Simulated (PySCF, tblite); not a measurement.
**cyclopropylmethanol (C4H8O): isotopologues and vibrational averages**

How do isotopes change the rotational constants and shieldings of cyclopropylmethanol (C4H8O) (`OCC1CC1`)?

Programs: PySCF 2.14.0 with density-fitted response routines of our own, and tblite 0.8.0. All values are computed, except where a source is named. Atoms count from 0 throughout.

## 1. The molecule as given

13 atoms, charge 0, multiplicity 1; geometry from: force field or distance geometry start.

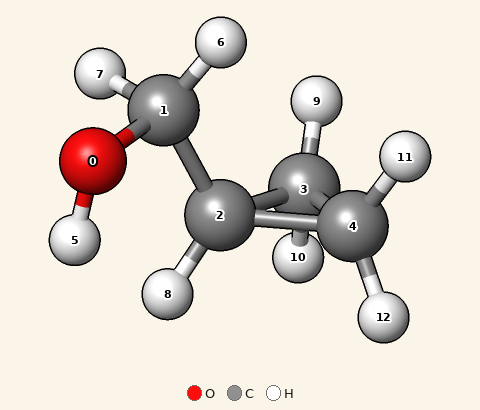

The starting geometry (oxygen red, carbon grey, hydrogen white), atoms numbered.

## 2. GFN2-xTB relaxation, lowest of a short conformer search

Job settings and geometry (Å):

```
{"job": {"xc": "GFN2-xTB", "basis": "xTB", "kind": "relax"}, "charge": 0, "multiplicity": 1}
O      2.215100    -0.283500    -0.737500
C      1.144300     0.608000    -0.346900
C      0.102900    -0.334500     0.236200
C     -1.197000     0.328800     0.733800
C     -1.229600    -0.454400    -0.510100
H      2.140700    -1.066200    -0.151200
H      0.820300     1.260200    -1.151000
H      1.537800     1.228600     0.545400
H      0.481000    -1.196200     0.800700
H     -1.316800     1.396300     0.716600
H     -1.597600    -0.181800     1.682900
H     -1.439400     0.169600    -1.428100
H     -1.679200    -1.472900    -0.461800
```

On the command line:

```console
> OMP_NUM_THREADS=1 python ens_run.py task.json out
```

One launch serves the whole session.

What it wrote:

```text
step      E/eV     max force
  0    -453.08660    2.998
  1    -453.41446    1.159
  2    -453.50580    0.881
  3    -453.56063    0.445
  4    -453.57892    0.382
  5    -453.59141    0.357
  6    -453.60779    0.329
  7    -453.61743    0.241
  8    -453.62327    0.194
  9    -453.62799    0.175
 10    -453.63259    0.224
 11    -453.63661    0.211
 12    -453.64016    0.161
 13    -453.64377    0.171
 14    -453.64778    0.177
 15    -453.65155    0.161
 16    -453.65469    0.155
 17    -453.65785    0.192
 18    -453.66160    0.227
 19    -453.66545    0.185
 20    -453.66859    0.173
 21    -453.67087    0.128
 22    -453.67271    0.136
 23    -453.67427    0.115
 24    -453.67513    0.076
 25    -453.67473    0.260
 26    -453.67569    0.033
 27    -453.67583    0.032
 28    -453.67618    0.047
 29    -453.67638    0.050
 30    -453.67669    0.046
 31    -453.67694    0.040
 32    -453.67724    0.043
 33    -453.67760    0.052
 34    -453.67804    0.059
 35    -453.67847    0.054
 36    -453.67886    0.054
 37    -453.67924    0.057
 38    -453.67970    0.079
 39    -453.68026    0.086
 40    -453.68081    0.063
 41    -453.68123    0.056
 42    -453.68156    0.060
 43    -453.68189    0.060
 44    -453.68228    0.055
 45    -453.68272    0.055
 46    -453.68321    0.073
 47    -453.68377    0.076
 48    -453.68440    0.094
 49    -453.68505    0.083
 50    -453.68575    0.095
 51    -453.68658    0.099
 52    -453.68752    0.101
 53    -453.68845    0.091
 54    -453.68927    0.073
 55    -453.68963    0.141
 56    -453.69047    0.105
 57    -453.69097    0.065
 58    -453.69137    0.078
 59    -453.69165    0.050
 60    -453.69173    0.030
 61    -453.69187    0.022
 62    -453.69194    0.024
 63    -453.69199    0.020
 64    -453.69201    0.013
 65    -453.69202    0.009
 66    -453.69203    0.010
 67    -453.69204    0.007
 68    -453.69205    0.004
```

The energy fell by 0.605 eV, and the atoms moved 0.29 Å (root mean square).

## 3. Tight optimisation and Hessian

Job settings and geometry (Å):

```
{"job": {"xc": "B3LYP", "basis": "pcSseg-1", "grid": 2, "temperatures": [298.15, 700], "kind": "geom"}, "charge": 0, "multiplicity": 1}
O      2.012078    -0.179482    -1.046923
C      1.174075     0.541722    -0.170894
C      0.034501    -0.289229     0.373162
C     -1.270107     0.367314     0.710361
C     -1.174311    -0.537349    -0.478667
H      2.306827    -0.981872    -0.602482
H      0.786711     1.373969    -0.762539
H      1.763694     0.953493     0.664206
H      0.359878    -1.100791     1.016199
H     -1.359664     1.428929     0.537744
H     -1.808206     0.022649     1.580195
H     -1.194319    -0.091895    -1.461120
H     -1.648710    -1.505514    -0.430154
```

What it wrote:

```text
step   0  E = -6323.9692895 eV  max force = 0.51530
step   1  E = -6323.9852929 eV  max force = 0.18602
step   2  E = -6323.9863503 eV  max force = 0.20065
step   3  E = -6323.9886433 eV  max force = 0.13606
step   4  E = -6323.9893601 eV  max force = 0.02570
step   5  E = -6323.9894767 eV  max force = 0.00557
step   6  E = -6323.9894839 eV  max force = 0.00652
step   7  E = -6323.9894860 eV  max force = 0.00270
step   8  E = -6323.9894862 eV  max force = 0.00078
step   9  E = -6323.9894862 eV  max force = 0.00078
step  10  E = -6323.9894862 eV  max force = 0.00037
harmonic wavenumbers (cm-1): 103.9 235.7 273.3 369.8 494.2 776.5 809.5 841.9 913.2 938.2 1013.3 1049.3 1063.9 1073.9 1123.5 1131.1 1192.4 1223.3 1260.9 1356.5 1391.4 1436.1 1459.9 1497.1 1511.9 2971.8 3064.9 3101.4 3107.6 3112.9 3184.1 3197.9 3771.5
```

Run time: 22 min. Hardware: 1 thread of Arm Neoverse N1, shared host; peak memory 0.63 GiB.

## 4. Displacements along the modes, parent

Job settings and geometry (Å):

```
{"job": {"xc": "B3LYP", "basis": "pcSseg-1", "grid": 2, "temperatures": [298.15, 700], "kind": "vib", "mass_numbers": [16, 12, 12, 12, 12, 1, 1, 1, 1, 1, 1, 1, 1]}, "charge": 0, "multiplicity": 1}
O      1.989691    -0.176396    -1.098059
C      1.182371     0.529571    -0.159147
C      0.032579    -0.284512     0.383872
C     -1.285054     0.378532     0.704865
C     -1.173160    -0.550907    -0.476325
H      2.349347    -0.957806    -0.655301
H      0.797766     1.398688    -0.704012
H      1.795290     0.913018     0.673262
H      0.332074    -1.091007     1.055540
H     -1.379281     1.444978     0.509460
H     -1.830467     0.041756     1.582859
H     -1.180066    -0.117336    -1.473903
H     -1.648645    -1.526633    -0.414023
```

What it wrote:

```text
mode    cm-1    km/mol   phi_rrr   E(+)/cm-1  E(-)/cm-1
  1    103.93     2.70      13.8      23.00      22.40
  2    235.65     3.57       0.2      43.23      43.18
  3    273.25   109.35     -28.3     120.41     121.63
  4    369.77    15.75      26.5      68.25      66.22
  5    494.23    16.83     -22.1      88.28      89.84
  6    776.48     2.31     -33.1     139.71     142.06
  7    809.49     4.61      26.0     147.06     145.21
  8    841.85     9.77      62.1     154.15     149.77
  9    913.22     2.15       1.4     164.65     164.92
 10    938.18    14.48     -13.4     168.41     169.57
 11   1013.26    27.11     -52.9     180.51     184.40
 12   1049.26    47.13     -36.2     188.00     190.73
 13   1063.87    91.84    -166.9     185.94     197.93
 14   1073.89     0.93       4.2     193.93     194.23
 15   1123.52     5.04      41.5     204.21     201.18
 16   1131.05     1.09      -3.5     204.46     204.46
 17   1192.35     0.57       9.4     215.06     214.64
 18   1223.35     4.54    -128.3     215.63     225.05
 19   1260.89    16.14      73.9     229.76     224.43
 20   1356.45     1.69     -14.6     244.24     245.13
 21   1391.43    18.41      53.5     252.48     248.91
 22   1436.10    36.98      45.7     260.38     256.96
 23   1459.90     5.10      -1.7     262.94     262.95
 24   1497.05     0.81      48.4     271.21     267.88
 25   1511.86     1.89      53.4     274.06     270.36
 26   2971.84    74.62   -1866.4     473.39     607.35
 27   3064.88    14.76    1732.5     618.80     494.30
 28   3101.44    27.98    1703.6     624.21     502.00
 29   3107.63    13.66    -900.1     528.91     593.56
 30   3112.86     4.76   -1076.2     523.40     600.79
 31   3184.12     0.96     150.7     580.12     569.35
 32   3197.93    16.39    -119.9     572.76     581.56
 33   3771.54    26.39   -2627.9     593.40     781.70
```

Wall time 23 min (1 thread of Arm Neoverse N1, shared host); peak memory 0.63 GiB.

## 5. Displacements along the modes, 2H at atom 7

The job, as its differences from that of step 4:

```diff
@@ -1,2 +1,2 @@
-{"job": {"xc": "B3LYP", "basis": "pcSseg-1", "grid": 2, "temperatures": [298.15, 700], "kind": "vib", "mass_numbers": [16, 12, 12, 12, 12, 1, 1, 1, 1, 1, 1, 1, 1]}, "charge": 0, "multiplicity": 1}
+{"job": {"xc": "B3LYP", "basis": "pcSseg-1", "grid": 2, "temperatures": [298.15, 700], "kind": "vib", "mass_numbers": [16, 12, 12, 12, 12, 1, 1, 2, 1, 1, 1, 1, 1]}, "charge": 0, "multiplicity": 1}
 O      1.989691    -0.176396    -1.098059
```

What it wrote:

```text
mode    cm-1    km/mol   phi_rrr   E(+)/cm-1  E(-)/cm-1
  1    100.96     2.32      12.6      21.90      21.22
  2    232.66     2.94      -0.9      42.54      42.62
  3    272.65   108.34      28.4     121.28     120.05
  4    357.28    17.13      22.0      66.05      64.22
  5    490.22    16.31     -24.9      87.47      89.20
  6    743.66     2.69      53.5     135.94     132.10
  7    778.35     1.16       9.9     141.90     141.22
  8    840.10     7.76     -20.9     151.04     152.48
  9    875.66     9.71      -1.7     157.70     158.18
 10    926.42     5.98     -39.6     165.36     168.33
 11    961.25    11.91    -100.1     169.57     176.73
 12    979.72    16.18      -4.9     176.25     176.51
 13   1049.12    43.52      12.1     189.87     188.88
 14   1068.40   103.66    -111.6     188.81     196.73
 15   1073.75     4.53       6.2     194.01     194.14
 16   1131.02     1.12      -3.5     204.44     204.44
 17   1176.11     7.82     -41.0     210.36     213.36
 18   1192.26     0.55      -7.7     214.69     214.98
 19   1223.23     0.79    -154.1     214.66     225.96
 20   1270.36    13.24      88.8     232.21     225.89
 21   1332.01     7.59      37.2     241.30     238.79
 22   1397.04    12.12      46.0     253.22     250.14
 23   1431.84    33.33      44.8     259.56     256.22
 24   1460.07     4.55      -0.2     263.03     262.93
 25   1507.61     0.79      63.9     273.77     269.21
 26   2186.63    47.02   -1251.7     351.86     441.76
 27   3062.05    16.03    1876.0     623.93     489.15
 28   3100.76    25.21   -1767.9     499.78     626.60
 29   3107.63    13.62     902.5     593.65     528.83
 30   3112.85     5.00   -1078.0     523.34     600.86
 31   3184.12     0.94     150.8     580.12     569.35
 32   3197.92    16.42    -119.9     572.76     581.56
 33   3771.53    26.41   -2628.0     593.40     781.70
```

It took 23 min on 1 thread of Arm Neoverse N1, shared host; peak memory 0.64 GiB.

## 6. Vibrational averages by isotopologue

Job settings and geometry (Å):

```
{"job": {"xc": "B3LYP", "basis": "pcSseg-1", "grid": 2, "temperatures": [298.15, 700], "kind": "iso"}, "charge": 0, "multiplicity": 1}
O      1.989691    -0.176396    -1.098059
C      1.182371     0.529571    -0.159147
C      0.032579    -0.284512     0.383872
C     -1.285054     0.378532     0.704865
C     -1.173160    -0.550907    -0.476325
H      2.349347    -0.957806    -0.655301
H      0.797766     1.398688    -0.704012
H      1.795290     0.913018     0.673262
H      0.332074    -1.091007     1.055540
H     -1.379281     1.444978     0.509460
H     -1.830467     0.041756     1.582859
H     -1.180066    -0.117336    -1.473903
H     -1.648645    -1.526633    -0.414023
```

What it wrote:

```text
parent
  Be/MHz 12430.482 3196.261 2876.368
  B0/MHz 12289.567 3174.545 2852.58
  ZPE/cm-1 25026.3
  <sigma>(0 K)/ppm 264.084 100.134 156.672 170.108 168.711 30.861 28.323 26.429 30.148 30.752 30.373 30.383 30.313
2H at atom 7
  Be/MHz 11700.282 3165.931 2812.714
  B0/MHz 11575.9 3142.861 2788.847
  ZPE/cm-1 24297.6
  <sigma>(0 K)/ppm 264.948 100.590 156.793 170.142 168.769 30.884 28.346 26.559 30.158 30.754 30.376 30.386 30.315
```

It took 68 min on 1 thread of Arm Neoverse N1, shared host; peak memory 0.64 GiB. This counts the whole study up to here.

Rotational constants (MHz) at equilibrium and in the ground state:

```csv
isotopologue,Be,B0,zero-point change (cm⁻¹)
parent,"12430.5, 3196.3, 2876.4","12289.6, 3174.5, 2852.6",0.0
2H at atom 7,"11700.3, 3165.9, 2812.7","11575.9, 3142.9, 2788.8",-728.6
```

Shieldings of the first species (ppm): at equilibrium, the vibrational parts at 0 K, and the averages:

```
atom  equilibrium  anharmonic  harmonic     0 K  298.15 K   700 K
  O0       281.88        8.07    -25.87  264.08    262.75  259.72
  C1       105.83       -1.06     -4.63  100.13    100.31  100.21
  C2       162.27       -1.30     -4.30  156.67    156.64  155.87
  C3       175.41       -1.25     -4.06  170.11    169.35  167.58
  C4       174.09       -0.93     -4.45  168.71    168.59  167.90
  H5        31.62        0.60     -1.36   30.86     30.76   30.46
  H6        29.08       -0.20     -0.56   28.32     28.23   27.98
  H7        27.10       -0.14     -0.53   26.43     26.43   26.39
  H8        30.93       -0.22     -0.56   30.15     30.11   29.95
  H9        31.46       -0.15     -0.56   30.75     30.73   30.63
 H10        31.12       -0.15     -0.60   30.37     30.34   30.20
 H11        31.10       -0.15     -0.57   30.38     30.35   30.21
 H12        31.04       -0.13     -0.59   30.31     30.31   30.23
```

Isotope effects on the shieldings at 0 K (ppb; positive means more shielded):

```csv
atom,2H at atom 7
O0,864
C1,456
C2,121
C3,34
C4,58
H5,22
H6,23
H7,130
H8,10
H9,3
H10,3
H11,3
H12,1
```

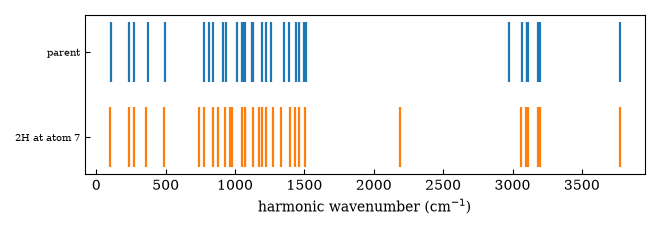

Harmonic wavenumbers of each isotopologue.

## 7. Results

| quantity | value |
| --- | --- |
| point group | C1 |
| B0 of the first species | 12289.6, 3174.5, 2852.6 MHz |
| zero-point energy | 25026 cm⁻¹ |
| zero-point change of σ(O0) | -17.80 ppm |

In words: Zero-point motion changes the shielding of O0 most, by -17.80 ppm. The largest secondary isotope effect is 864 ppb on O0, 2 bonds from the change (2H at atom 7). The job flags a low mode; perturbation theory is less sure for low modes. Internal rotors are held in one well.
